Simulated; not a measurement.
# WC: geometry relaxation

WC (P-6m2, 2 atoms in the cell), computed with DFT PBE, scalar-relativistic, plane waves, PAW, no spin polarisation.

The structure was made by a generator, so it may or may not be a known phase.

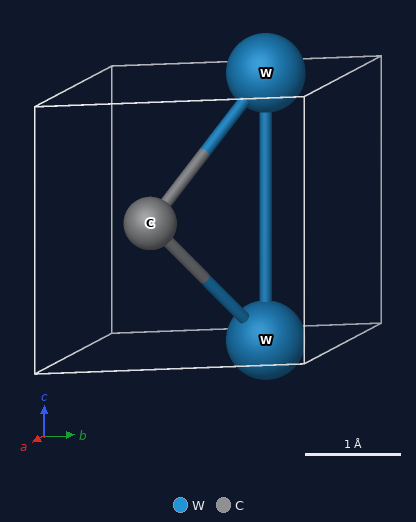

Figure 1. The structure as given in the input (ball-and-stick view of the cell of the calculation, seen at an oblique angle). Near neighbours in the crystal (not all of them lie inside the picture): W has 6 C at 2.21 Å and 8 W at 2.85 to 2.92 Å; C has 6 W at 2.21 Å.

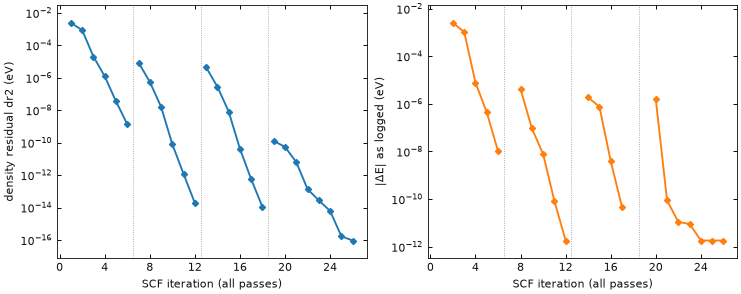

Figure 2. Convergence of the self-consistent field: density residual dr2 and size of the energy change against the SCF iteration. The dotted lines part the SCF passes of the relaxation: geometry steps, rejected trials and re-solves on a re-selected basis. The passes take 6, 6, 6 and 8 iterations.

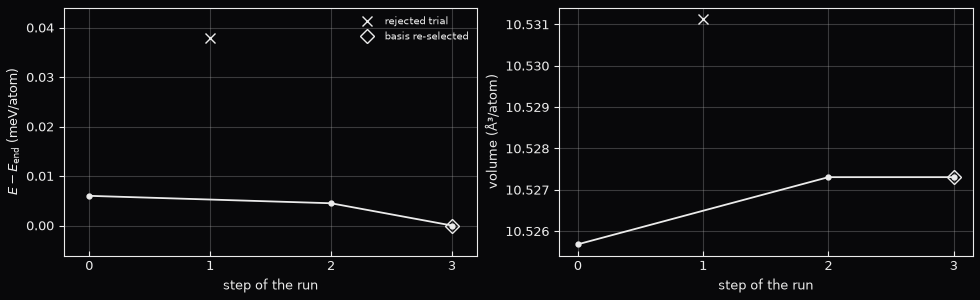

Figure 3. Progress of the relaxation, step by step (the first geometry is step 0 here and step 1 in the log). After 2 geometry steps the energy has fallen by next to nothing (0.0 meV per atom). All forces vanish by symmetry, so only the cell relaxes. Pressure: 0.04 GPa at the start and 0.00 GPa at the end. The line search rejected the trial step at point 1 (counted from 0) and went back. No atom moves by more than 0.005 Å relative to the cell. The space group stays P-6m2 (No. 187). A last SCF at the same geometry on a re-selected plane-wave basis shifts the energy by next to nothing (0.0 meV per atom).

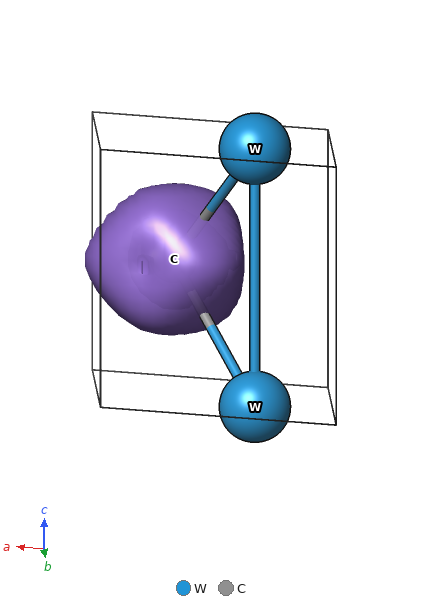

Figure 4. Isosurface of the electron localisation function at 0.7 (purple), seen at an oblique angle. Core shells and regions of very low density are left out. Sticks mark near contacts. The outline is the cell set on symmetry axes. Profiles from the grid: W–C (2.21 Å): the ELF is about 0.30 at the midpoint. W–W (2.85 Å): the ELF is about 0.30 at the midpoint (no localised pair between them). The fields are those of the smooth PAW valence density.

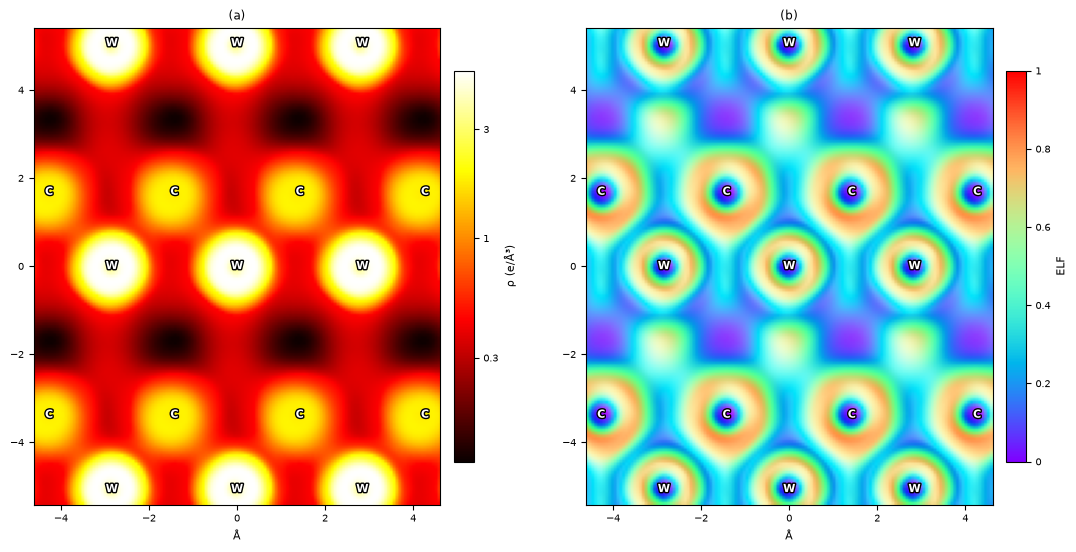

Figure 5. (a) valence pseudo-density; (b) ELF on the (110) plane of the conventional cell. The section cuts through W and C sites. W–C (2.21 Å): ρ at the midpoint is about 0.65 e/Å³; the ELF is about 0.30 at the midpoint. W–W (2.85 Å): the density is about 0.36 e/Å³ at the midpoint; the ELF is about 0.30 at the midpoint; no shared electron pair. Away from the nuclei the density in this plane falls to 0.11 e/Å³ at its lowest. The strong features right at W lie inside the PAW spheres (semicore, d or f shells) and say nothing about bonding.

The input that produced these results follows, with the program's output.

Input file:
```yaml
crystal:
  lattice:
    - [2.9222270217, 0.0, 0.0]
    - [-1.4611135109, 2.5307228364, 0.0]
    - [0.0, 0.0, 2.846568691]
  atoms:
    - { symbol: W, position: [0.3333333333, 0.6666666667, 0.0] }
    - { symbol: C, position: [0.6666666667, 0.3333333333, 0.5] }
basis:
  ecutwfc: 420
kpoints:
  mp_grid: { grid: [24, 24, 20] }
hamiltonian:
  xc: pbe
scf:
  occupations: { method: fermi_dirac, width: 0.15 }
output:
  forces: true
  stress: true
  eigenvalues: true
  write_density: true
  write_potential: true
  elf: true
  volumetric_format: npy
relax:
  adjacent_minimum: "off"
  f_tol: 0.001
  max_steps: 60
  cell: { stress_tol: 0.01 }
```

Launch command:
```bash
dft run input.yaml --threads 1 --pin off --max-ram 2560MiB --backend cpu --events-out ev --progress --plain --runs-dir out
```

Output:
```
Engine: dft, x86_64-unknown-linux-gnu
Pseudopotentials: kind: paw
Pseudopotential: W, paw, valence charge 14, recommended cutoff 420 eV (normal), W.paw
Pseudopotential: C, paw, valence charge 4, recommended cutoff 420 eV (normal), C.paw
Functional definition: PBE
  parameter kappa = 0.804
  parameter beta = 0.06672455060314922
  exchange = pbe_x(kappa = kappa, mu = beta*pi^2/3)
  correlation = pbe_c(beta = beta)
Crystal: 2 atoms, lattice volume = 21.051 Å³
Basis set: ecut = 420 eV, 405 PW (Γ), exchange–correlation on 40×40×40 points (8 copies of the dense FFT grid, shifted against one another)
Bands: 13, of which v1, the nominal top of the filled ones, is band 9 counted from 1 (8 counted from 0)
Symmetry: 12 space group operations
Space group: P-6m2 (ITA 187), of the structure as read, at distance tolerance 2.8e-5 Å
k-points: 671 of 11520 (time reversal used)
Non-local potential: W, projectors of the file, l = 0: 3, l = 1: 2, l = 2: 2, l = 3: 1
Non-local potential: C, projectors of the file, l = 0: 2, l = 1: 2, l = 2: 1
PAW form: soft (Blöchl's): semilocal exchange-correlation on the pseudo side does not see the compensation charge
PAW one-centre angular grid: W, 590 points (default); XC on 64 Gauss nodes
PAW one-centre angular grid: C, 110 points (default); XC on 64 Gauss nodes
Initial density: superposition of atomic densities (neutral atoms: chi_scale 0, normalization atom), corrected by the library's trained network
Initial wavefunctions: pseudopotential atomic-orbital guess
Functional: x = pbe(κ = 0.804, μ = 0.2195149727645171), c = pbe(β = 0.06672455060314922)
SCF iter   1: F=—  HF=-10636.066918 eV  |F-HF|=—  |Δ(HF+E_count)|=         —  Δρ=7.02e-3  dr2=2.42e-3  ethr=1.77e-3  ⟨swp⟩=5.0  Hψ=42259  notcnv=0
preconditioner: auto → none  [metal: Δε(μ)=0.022 eV  Ē_g=9.961 eV  σ=0.150 eV  W_gap=0.04  n_scr=8 (ndim 8)  ℏωp=25.6 eV  f_vac=0.000  D(μ)=0.31/eV (n_scr^D=0)  sad-step TF]
SCF iter   2: F=—  HF=-10636.069453 eV  |F-HF|=—  |Δ(HF+E_count)|=   2.54e-3  Δρ=4.07e-3  dr2=8.58e-4  ethr=1.34e-5  ⟨swp⟩=1.9  Hψ=16376  notcnv=0
SCF iter   3: F=—  HF=-10636.070496 eV  |F-HF|=—  |Δ(HF+E_count)|=   1.04e-3  Δρ=3.31e-4  dr2=2.00e-5  ethr=4.77e-6  ⟨swp⟩=2.2  Hψ=12704  notcnv=0
SCF iter   4: F=—  HF=-10636.070488 eV  |F-HF|=—  |Δ(HF+E_count)|=   7.83e-6  Δρ=1.04e-4  dr2=1.23e-6  ethr=1.11e-7  ⟨swp⟩=2.2  Hψ=14229  notcnv=0
iter 5 did not close the SCF: its close was put off for the readings that it lacked (scf_convergence_deferred on its scf_iter line)
SCF iter   5: F=-10636.070488 eV  HF=-10636.070488 eV  |F-HF|=2.05e-8  |Δ(HF+E_count)|=   4.41e-7  Δρ=1.53e-5  dr2=3.51e-8  ethr=6.83e-9  ⟨swp⟩=2.0  Hψ=13957  notcnv=0
SCF iter   6: F=-10636.070488 eV  HF=-10636.070488 eV  |F-HF|=7.51e-10  |Δ(HF+E_count)|=   1.03e-8  Δρ=2.90e-6  dr2=1.37e-9  ethr=1.95e-10  ⟨swp⟩=5.8  Hψ=50034  notcnv=0
SCF 1 converged in 6 iterations: F = -10636.070488 eV  dr2 = 1.37e-9
  greatest PAW one-centre occupation: 1.000 electrons in one spin orbital (limit 2), on the W atom at site 0 (counted from 0), in its partial waves of l = 0
relax step   1: F+E_penalty+E_count = -10636.07048836 eV  Δ(F+E_penalty+E_count) = +0.000e0 eV  max|allowed force component| = 8.789e-17 eV/Å  Δτ_max = 0.0000 Å  P = +0.038 GPa  Ω = 21.051 Å³  (6 SCF iters, dr2 threshold 1.00e-7 eV, accepted)
Crystal: 2 atoms, lattice volume = 21.062 Å³
Initial density: handed on by an earlier stage of this run
Initial wavefunctions: those handed on with the density
iter 1 solved again at ethr=2.62e-8 eV; its pass at ethr=3.10e-3 eV (dr2=4.72e-6 eV) is discarded
SCF iter   1: F=—  HF=-10636.070428 eV  |F-HF|=—  |Δ(HF+E_count)|=         —  Δρ=2.03e-4  dr2=8.64e-6  ethr=2.62e-8  ⟨swp⟩=2.9  Hψ=52699  notcnv=0
preconditioner: auto → none  [metal: Δε(μ)=0.021 eV  Ē_g=9.962 eV  σ=0.150 eV  W_gap=0.03  n_scr=8 (ndim 8)  ℏωp=25.6 eV  f_vac=0.000  D(μ)=0.31/eV (n_scr^D=0)]
SCF iter   2: F=—  HF=-10636.070424 eV  |F-HF|=—  |Δ(HF+E_count)|=   4.19e-6  Δρ=6.57e-5  dr2=5.53e-7  ethr=2.62e-8  ⟨swp⟩=2.4  Hψ=13324  notcnv=0
iter 3 did not close the SCF: its close was put off for the readings that it lacked (scf_convergence_deferred on its scf_iter line)
SCF iter   3: F=-10636.070424 eV  HF=-10636.070424 eV  |F-HF|=6.76e-9  |Δ(HF+E_count)|=   9.42e-8  Δρ=1.58e-5  dr2=1.62e-8  ethr=3.07e-9  ⟨swp⟩=2.6  Hψ=13050  notcnv=0
iter 4 did not close the SCF: its close was put off for the readings that it lacked (scf_convergence_deferred on its scf_iter line)
SCF iter   4: F=-10636.070424 eV  HF=-10636.070424 eV  |F-HF|=6.73e-11  |Δ(HF+E_count)|=   7.81e-9  Δρ=1.18e-6  dr2=7.90e-11  ethr=9.02e-11  ⟨swp⟩=2.4  Hψ=12556  notcnv=0
iter 5 did not close the SCF: its close was put off for the readings that it lacked (scf_convergence_deferred on its scf_iter line)
SCF iter   5: F=-10636.070424 eV  HF=-10636.070424 eV  |F-HF|=1.82e-12  |Δ(HF+E_count)|=  8.37e-11  Δρ=1.30e-7  dr2=1.16e-12  ethr=1.00e-12  ⟨swp⟩=2.0  Hψ=13249  notcnv=0
SCF iter   6: F=-10636.070424 eV  HF=-10636.070424 eV  |F-HF|=1.82e-12  |Δ(HF+E_count)|=  1.82e-12  Δρ=1.42e-8  dr2=1.89e-14  ethr=1.00e-12  ⟨swp⟩=4.0  Hψ=34854  notcnv=0
SCF 2 converged in 6 iterations: F = -10636.070424 eV  dr2 = 1.89e-14
relax step   2: F+E_penalty+E_count = -10636.07042404 eV  Δ(F+E_penalty+E_count) = +6.433e-5 eV  max|allowed force component| = 1.758e-16 eV/Å  Δτ_max = 0.0000 Å  P = -0.088 GPa  Ω = 21.062 Å³  energy of the carried Pulay correction = -2.144e-5 eV  (6 SCF iters, dr2 threshold 1.06e-7 eV, rejected (line search))
Crystal: 2 atoms, lattice volume = 21.055 Å³
iter 1 solved again at ethr=1.33e-8 eV; its pass at ethr=3.10e-3 eV (dr2=2.40e-6 eV) is discarded
SCF iter   1: F=—  HF=-10636.070493 eV  |F-HF|=—  |Δ(HF+E_count)|=         —  Δρ=1.44e-4  dr2=4.36e-6  ethr=1.33e-8  ⟨swp⟩=2.9  Hψ=52608  notcnv=0
preconditioner: auto → none  [metal: Δε(μ)=0.027 eV  Ē_g=9.964 eV  σ=0.150 eV  W_gap=0.04  n_scr=8 (ndim 8)  ℏωp=25.6 eV  f_vac=0.000  D(μ)=0.31/eV (n_scr^D=0)]
SCF iter   2: F=—  HF=-10636.070492 eV  |F-HF|=—  |Δ(HF+E_count)|=   1.86e-6  Δρ=4.67e-5  dr2=2.79e-7  ethr=1.33e-8  ⟨swp⟩=2.4  Hψ=13369  notcnv=0
SCF iter   3: F=—  HF=-10636.070491 eV  |F-HF|=—  |Δ(HF+E_count)|=   7.59e-7  Δρ=1.12e-5  dr2=8.20e-9  ethr=1.55e-9  ⟨swp⟩=2.6  Hψ=12990  notcnv=0
SCF iter   4: F=—  HF=-10636.070491 eV  |F-HF|=—  |Δ(HF+E_count)|=   3.94e-9  Δρ=8.48e-7  dr2=4.15e-11  ethr=4.56e-11  ⟨swp⟩=2.4  Hψ=12559  notcnv=0
iter 5 did not close the SCF: its close was put off for the readings that it lacked (scf_convergence_deferred on its scf_iter line)
SCF iter   5: F=-10636.070491 eV  HF=-10636.070491 eV  |F-HF|=3.64e-12  |Δ(HF+E_count)|=  4.73e-11  Δρ=8.97e-8  dr2=5.49e-13  ethr=2.31e-13 (applied; sched 1.00e-12)  ⟨swp⟩=2.2  Hψ=13771  notcnv=0
SCF iter   6: F=-10636.070491 eV  HF=-10636.070491 eV  |F-HF|=5.46e-12  |Δ(HF+E_count)|=    0.00e0  Δρ=1.03e-8  dr2=1.08e-14  ethr=1.00e-12  ⟨swp⟩=3.1  Hψ=35341  notcnv=0
SCF 3 converged in 6 iterations: F = -10636.070491 eV  dr2 = 1.08e-14
relax step   3: F+E_penalty+E_count = -10636.07049079 eV  Δ(F+E_penalty+E_count) = -2.426e-6 eV  max|allowed force component| = 1.388e-16 eV/Å  Δτ_max = 0.0000 Å  P = -0.000 GPa  Ω = 21.055 Å³  energy of the carried Pulay correction = -6.373e-6 eV  (6 SCF iters, accepted)
Initial wavefunctions: pseudopotential atomic-orbital guess (no wavefunctions were taken with the density)
iter 1 solved again at ethr=5.28e-8 eV; its pass at ethr=3.10e-3 eV (dr2=9.50e-6 eV) is discarded
SCF iter   1: F=—  HF=-10636.070501 eV  |F-HF|=—  |Δ(HF+E_count)|=         —  Δρ=2.15e-6  dr2=1.27e-10  ethr=5.28e-8  ⟨swp⟩=3.2  Hψ=68524  notcnv=0
eigensolver tolerance schedule: the retry pair's looser diagonalisation over-reported the residual by 74832.19 of it (diagonalisation noise at an unbounded share of the residual, at the tolerance the schedule requests for it); recorded, not acted on — ethr = c·dr2/N_el stays at c = 1.0e-1
preconditioner: auto → none  [metal: Δε(μ)=0.026 eV  Ē_g=9.964 eV  σ=0.150 eV  W_gap=0.04  n_scr=8 (ndim 8)  ℏωp=25.6 eV  f_vac=0.000  D(μ)=0.31/eV (n_scr^D=0)]
SCF iter   2: F=—  HF=-10636.070500 eV  |F-HF|=—  |Δ(HF+E_count)|=   1.54e-6  Δρ=1.13e-6  dr2=5.44e-11  ethr=7.05e-13 (applied; sched 1.00e-12)  ⟨swp⟩=3.9  Hψ=22275  notcnv=0
SCF iter   3: F=—  HF=-10636.070500 eV  |F-HF|=—  |Δ(HF+E_count)|=  8.73e-11  Δρ=4.54e-7  dr2=6.28e-12  ethr=3.02e-13 (applied; sched 1.00e-12)  ⟨swp⟩=2.5  Hψ=11549  notcnv=0
iter 4 did not close the SCF: its close was put off for the readings that it lacked (scf_convergence_deferred on its scf_iter line)
SCF iter   4: F=-10636.070500 eV  HF=-10636.070500 eV  |F-HF|=7.28e-12  |Δ(HF+E_count)|=  1.09e-11  Δρ=3.10e-8  dr2=1.36e-13  ethr=3.49e-14 (applied; sched 1.00e-12)  ⟨swp⟩=2.0  Hψ=11854  notcnv=0
iter 5 did not close the SCF: its close was put off for the readings that it lacked (scf_convergence_deferred on its scf_iter line)
SCF iter   5: F=-10636.070500 eV  HF=-10636.070500 eV  |F-HF|=0.00e0  |Δ(HF+E_count)|=  9.09e-12  Δρ=1.44e-8  dr2=2.75e-14  ethr=4.44e-15 (applied; sched 1.00e-12)  ⟨swp⟩=1.0  Hψ=8723  notcnv=0
iter 6 did not close the SCF: its close was put off for the readings that it lacked (scf_convergence_deferred on its scf_iter line)
SCF iter   6: F=-10636.070500 eV  HF=-10636.070500 eV  |F-HF|=1.82e-12  |Δ(HF+E_count)|=  1.82e-12  Δρ=7.09e-9  dr2=6.20e-15  ethr=4.44e-15 (applied; sched 1.00e-12)  ⟨swp⟩=1.0  Hψ=8723  notcnv=0
iter 7 did not close the SCF: its close was put off for the readings that it lacked (scf_convergence_deferred on its scf_iter line)
SCF iter   7: F=-10636.070500 eV  HF=-10636.070500 eV  |F-HF|=0.00e0  |Δ(HF+E_count)|=  1.82e-12  Δρ=1.21e-9  dr2=1.70e-16  ethr=4.44e-15 (applied; sched 1.00e-12)  ⟨swp⟩=1.0  Hψ=8723  notcnv=0
SCF iter   8: F=-10636.070500 eV  HF=-10636.070500 eV  |F-HF|=3.64e-12  |Δ(HF+E_count)|=  1.82e-12  Δρ=8.99e-10  dr2=9.30e-17  ethr=1.00e-12  ⟨swp⟩=1.4  Hψ=20567  notcnv=0
SCF 4 converged in 8 iterations: F = -10636.070500 eV  dr2 = 9.30e-17
relax step   4: F+E_penalty+E_count = -10636.07049986 eV  Δ(F+E_penalty+E_count) = -9.071e-6 eV  max|allowed force component| = 9.252e-17 eV/Å  Δτ_max = 0.0000 Å  P = +0.000 GPa  Ω = 21.055 Å³  stress off target by 9.64e-4 GPa  SCF on the basis re-selected at this cell (its energy is not comparable with the rows above)  (8 SCF iters)
basis re-selected at this cell: Δ(F+E_penalty+E_count) = -9.071e-6 eV, ΔP = +0.000 GPa vs the last step (what re-selecting the basis moved, of the pressure what is left beyond the Pulay correction that the steps carried, after the strain that the cell walked since its last selection, with what the two solves' SCF thresholds leave and, on support functions, any second-order correction that the steps lacked; it is no measure of the basis error at this ecutwfc). This SCF's stress stands 9.64e-4 GPa from its target on what of the cell is left free (relax.cell.stress_tol is 1.00e-2 GPa) and its largest allowed force component is 9.25e-17 eV/Å (relax.f_tol is 1.00e-3 eV/Å): within both
SCF converged after 8 iterations
Free energy (F): -10636.070500 eV
Harris-Foulkes:  -10636.070500 eV  (|F-HF|=3.64e-12)
Internal energy: -10636.046671 eV  (E = F + TS)
E sigma→0 (E₀):  -10636.058586 eV
Entropy (-TS):   -0.023828 eV (-11.914 meV/atom)
Fermi energy:    20.286080 eV
--- Per-component energies (eV) ---
  E_band       = -64.166600
  E_kinetic    = 540.760961
  E_local      = -675.377034  (includes V_loc(G=0)·N_el)
  E_nonlocal   = 25.379416
  E_hartree    = 237.982204
  E_xc         = -316.183239
  E_vxc        = -299.956349  (∫ρ·V_xc dr)
  E_paw        = -8661.055019  (= ΣΔE_a)
  E_vpaw       = -130.937947  (= ΣTr[D̂ρ^β])
  E_aug_tail   = -0.000056  (compensation charges beyond the density's cutoff)
  E_ewald      = -1787.553905
  E_smearing   = -0.023828  (= −TS)
  E_closure    = 0.000000  (closes the sum)
  Σ components = -10636.070500   (vs F -10636.070500, Δ=0.00e0)
--- Forces (eV/Å), atoms counted from 1 ---
  atom   1  W     -0.00000000     0.00000000     0.00000000
  atom   2  C      0.00000000    -0.00000000     0.00000000
  max |Σ_I F_I| component: 1.39e-16 eV/Å
--- Stress (GPa, compression-positive) ---
        0.000767       0.000000       0.000000
        0.000000       0.000767       0.000000
        0.000000       0.000000      -0.000964
  P = ⅓ Tr σ = 0.0002 GPa (0.002 kbar)
--- Band table (eV; the first three rows and the last of 671) ---
  k-point 0: bands = ["-53.7114", "-17.7260", "-17.6331", "-17.6331", "5.9100", "16.0185", "16.9506", "16.9506", "20.3501", "23.4190", "23.4190", "25.7886", "25.7886"]
  k-point 1: bands = ["-53.7104", "-17.7445", "-17.6315", "-17.6315", "5.9704", "15.9899", "16.9782", "16.9782", "20.3353", "23.1903", "23.1903", "25.9341", "25.9341"]
  k-point 2: bands = ["-53.7076", "-17.7978", "-17.6269", "-17.6269", "6.1491", "15.8823", "17.0598", "17.0598", "20.3314", "22.6622", "22.6622", "26.2013", "26.2013"]
  k-point 670: bands = ["-53.6125", "-18.2608", "-18.0997", "-18.0519", "9.3731", "13.1491", "14.9001", "18.6342", "19.6110", "24.5644", "26.4646", "27.6929", "29.2529"]
--- Relaxed structure (3 steps of the walk, 2 accepted, 1 SCFs on fresh bases) ---
  F+E_penalty+E_count = -10636.07049986 eV   max|allowed force component| = 9.252e-17 eV/Å   (the final SCF, on the basis selected at the relaxed cell)
  cell:  # Å, volume = 21.0546 Å³
    - [2.92288970061945, 2.8873927006594366e-11, 0.0]
    - [-1.4614448503347308, 2.5312967331818994, 0.0]
    - [0.0, 0.0, 2.845716665150914]
  atoms:
    - { symbol: W, position: [0.33333333333333337, 0.6666666666666667, 0.0] }
    - { symbol: C, position: [0.6666666666666666, 0.3333333333333333, 0.5] }
```

Trajectory as extended XYZ (Å, eV, eV/Å), 4 frames, from step=1 to step=4:
```
2
Lattice="2.9222 0.0000 0.0000 -1.4611 2.5307 0.0000 0.0000 0.0000 2.8466" Properties=species:S:1:pos:R:3:forces:R:3 step=1 energy=-10636.07049 pressure_GPa=0.04
W     0.0000    1.6871    0.0000    0.0000   0.0000   0.0000
C     1.4611    0.8436    1.4233    0.0000   0.0000   0.0000
2
Lattice="2.9245 0.0000 0.0000 -1.4622 2.5327 0.0000 0.0000 0.0000 2.8436" Properties=species:S:1:pos:R:3:forces:R:3 step=2 energy=-10636.07042 pressure_GPa=-0.09 accepted=F
W     0.0000    1.6885    0.0000    0.0000   0.0000   0.0000
C     1.4622    0.8442    1.4218    0.0000   0.0000   0.0000
2
Lattice="2.9229 0.0000 0.0000 -1.4614 2.5313 0.0000 0.0000 0.0000 2.8457" Properties=species:S:1:pos:R:3:forces:R:3 step=3 energy=-10636.07049 pressure_GPa=-0.00
W     0.0000    1.6875    0.0000    0.0000   0.0000   0.0000
C     1.4614    0.8438    1.4229    0.0000   0.0000   0.0000
2
Lattice="2.9229 0.0000 0.0000 -1.4614 2.5313 0.0000 0.0000 0.0000 2.8457" Properties=species:S:1:pos:R:3:forces:R:3 step=4 energy=-10636.07050 pressure_GPa=0.00
W     0.0000    1.6875    0.0000    0.0000   0.0000   0.0000
C     1.4614    0.8438    1.4229    0.0000   0.0000   0.0000
```

Summary:

- outcome: converged
- space group (tolerance 0.01 Å): P-6m2 (187)
- electrons treated: 18
- free energy: −10636.0705 eV
- Fermi energy: 20.286 eV
- gap on the k-point mesh: none (metallic)
- pressure: 0.00 GPa
- final volume: 21.05 Å³
- largest force (length of the vector) at the end: under 0.001 eV/Å
- final cell: a = 2.923 Å, b = 2.923 Å, c = 2.846 Å, α = 90.00°, β = 90.00°, γ = 120.00°
- hardware: 1 thread of Intel Xeon (Sapphire Rapids), 16 GiB of memory available, shared host
- wall time: 54 s
- peak memory: 0.61 GiB

Notes:

Spin–orbit coupling is left out, which matters for W.
